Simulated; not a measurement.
**Pb²⁺: atomic calculation**

System: Pb²⁺ (Z = 82, 80 electrons) in the configuration [Xe] 4f14 5d9.75 6s2 6d0.25 (5d3/2: 4, 5d5/2: 5.75, 6d3/2: 0.25).
Method: Dirac Kohn-Sham, exchange-only B88, spin-unpolarised, spherical densities, finite nucleus (the in-house radial solver).

### Log
```
1s1/2   1   2.0000       -3231.86405859
2s1/2   1   2.0000        -578.14555492
2p1/2   1   2.0000        -555.51629420
2p3/2   1   4.0000        -475.03948988
3s1/2   1   2.0000        -139.25952834
3p1/2   1   2.0000        -128.98434713
3p3/2   1   4.0000        -111.02971273
3d3/2   1   4.0000         -94.03459766
3d5/2   1   6.0000         -90.21296607
4s1/2   1   2.0000         -32.02132619
4p1/2   1   2.0000         -27.56321637
4p3/2   1   4.0000         -23.16696414
4d3/2   1   4.0000         -15.87949923
4d5/2   1   6.0000         -15.05895941
4f5/2   1   6.0000          -5.62427030
4f7/2   1   8.0000          -5.43931931
5s1/2   1   2.0000          -5.93098584
5p1/2   1   2.0000          -4.40632466
5p3/2   1   4.0000          -3.58137754
5d3/2   1   4.0000          -1.47287240
5d5/2   1   5.7500          -1.37574020
6s1/2   1   2.0000          -1.01950107
6d3/2   1   0.2500          -0.30437439
6d5/2   1   0.0000          -0.29837926
6p1/2   1   0.0000          -0.70155101
6p3/2   1   0.0000          -0.61689627
7s1/2   1   0.0000          -0.34750129
Etot -20918.31073264984
Ekin 24329.437522869324
Encl -52875.86321011871
Eh 8014.347415369872
Exc -386.23246077032445
err 1.1968570080321378e-08
it 15
```

### Orbitals

| orbital | occupation | energy (eV) | ⟨r⟩ (bohr) | outer maximum (bohr) |
| --- | --- | --- | --- | --- |
| 1s | 2 | −87943.5 | 0.01606 | 0.00985 |
| 2s | 2 | −15732.1 | 0.06692 | 0.0574 |
| 2p1/2 | 2 | −15116.4 | 0.05487 | 0.0420 |
| 2p3/2 | 4 | −12926.5 | 0.06379 | 0.0497 |
| 3s | 2 | −3789.4 | 0.1740 | 0.161 |
| 3p1/2 | 2 | −3509.8 | 0.1644 | 0.150 |
| 3p3/2 | 4 | −3021.3 | 0.1807 | 0.166 |
| 3d3/2 | 4 | −2558.8 | 0.1570 | 0.129 |
| 3d5/2 | 6 | −2454.8 | 0.1619 | 0.133 |
| 4s | 2 | −871.345 | 0.3842 | 0.363 |
| 4p1/2 | 2 | −750.033 | 0.3853 | 0.360 |
| 4p3/2 | 4 | −630.405 | 0.4199 | 0.392 |
| 4d3/2 | 4 | −432.103 | 0.4246 | 0.383 |
| 4d5/2 | 6 | −409.775 | 0.4357 | 0.393 |
| 5s | 2 | −161.390 | 0.8538 | 0.790 |
| 4f5/2 | 6 | −153.044 | 0.4508 | 0.348 |
| 4f7/2 | 8 | −148.011 | 0.4571 | 0.352 |
| 5p1/2 | 2 | −119.902 | 0.9118 | 0.828 |
| 5p3/2 | 4 | −97.454 | 1.003 | 0.905 |
| 5d3/2 | 4 | −40.079 | 1.262 | 1.05 |
| 5d5/2 | 5.75 | −37.436 | 1.307 | 1.08 |
| 6s | 2 | −27.742 | 2.167 | 1.91 |
| 6p1/2 | 0 | −19.090 | 2.572 | 2.22 |
| 6p3/2 | 0 | −16.787 | 2.847 | 2.47 |
| 7s | 0 | −9.456 | 5.062 | 4.72 |
| 6d3/2 | 0.25 | −8.282 | 4.485 | 3.87 |
| 6d5/2 | 0 | −8.119 | 4.589 | 3.97 |

### Slater integrals of the outer shells (hartree)

| integral | value |
| --- | --- |
| F0(6d3/2,6d3/2) | 0.2010 |
| F2(6d3/2,6d3/2) | 0.1085 |
| F4(6d3/2,6d3/2) | 0.0726 |
| F0(6d3/2,6s1/2) | 0.2469 |
| G2(6d3/2,6s1/2) | 0.0422 |
| F0(6d3/2,5d5/2) | 0.2579 |
| F2(6d3/2,5d5/2) | 0.0472 |
| F4(6d3/2,5d5/2) | 0.0190 |

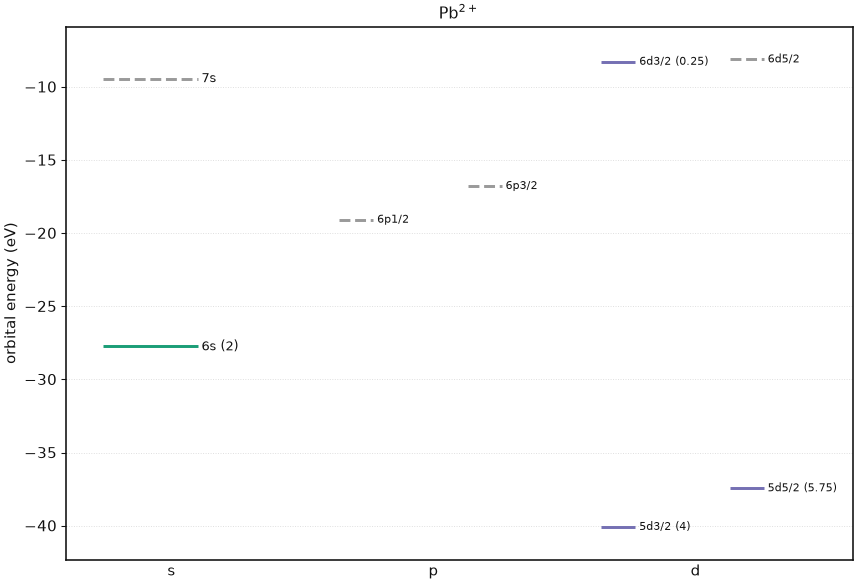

Figure 1. The outer levels are drawn (occupations in brackets, the lower j at the left of each column, empty levels dashed). The highest occupied level is 6d3/2 at −8.28 eV. From the top down the occupied levels run 6d3/2 (−8.28 eV), 6s (−27.7 eV), 5d5/2 (−37.4 eV), 5d3/2 (−40.1 eV). The lowest empty level drawn is 6p1/2 at −19.1 eV, below the highest occupied one, so this filling isn't the aufbau one. Spin-orbit splittings: 6d 0.163 eV, 6p 2.30 eV, 5d 2.64 eV. The order isn't aufbau: the empty 6p1/2, 6p3/2 and 7s levels lie under the highest occupied one.

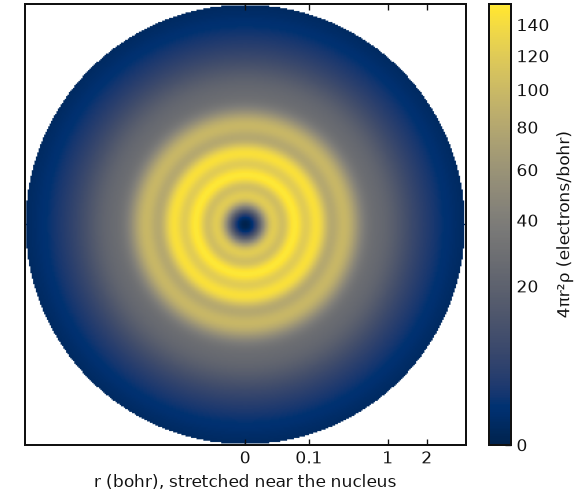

Figure 2. The radial density 4πr²ρ as a disc about the nucleus, with the radius drawn as r to the power 0.35. There are 4 maxima, at r = 0.0107, 0.0495, 0.137 and 0.351 bohr, parted by minima at 0.0212, 0.0881 and 0.251 bohr, inside which lie 2.0, 11.0 and 30.1 electrons. The configuration has 6 principal shells, so not every shell has a maximum of its own.

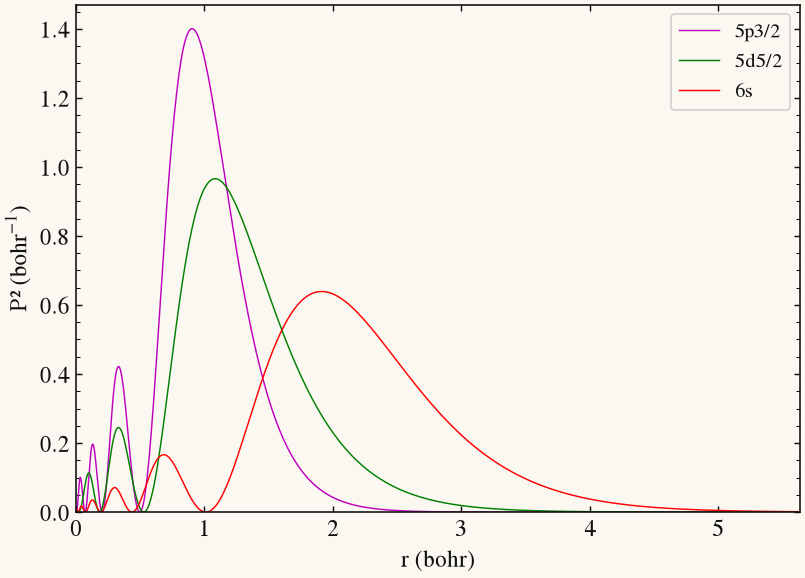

Figure 3. The radial probability densities P² (large components) of 5p3/2, 5d5/2 and 6s. 5p3/2: outer maximum at 0.905 bohr, ⟨r⟩ = 1.00 bohr, 3 nodes, eigenvalue −97.5 eV; 5d5/2: outer maximum at 1.08 bohr, ⟨r⟩ = 1.31 bohr, 2 nodes, eigenvalue −37.4 eV; 6s: outer maximum at 1.91 bohr, ⟨r⟩ = 2.17 bohr, 5 nodes, eigenvalue −27.7 eV. The innermost lobes are too small to be seen at this scale.

### Input file
```
Z 82
configuration [Xe] 4f14 5d9.75 6s2 6d0.25 6p0 7s0
relativity Dirac
functional b88,
spin unpolarised
j_filling energy
nucleus finite rms 5.5012 fm
c 137.035999084
```

Energies in input and log are in hartree, lengths in bohr (the nuclear radius in fm).

### Key numbers

| quantity | value |
| --- | --- |
| outcome | converged |
| total energy | −20918.3107 hartree |
| kinetic energy | 24329.4375 hartree |
| electron–nucleus energy | −52875.8632 hartree |
| Hartree energy | 8014.3474 hartree |
| exchange–correlation energy | −386.232461 hartree |
| radius at density 0.001 e/bohr³ | 3.85 bohr |
| SCF iterations | 15 |
| hardware | 1 CPU thread, shared host |

Run time: the run behind this needed 0.14 s (wall time) on one thread (processor not recorded).
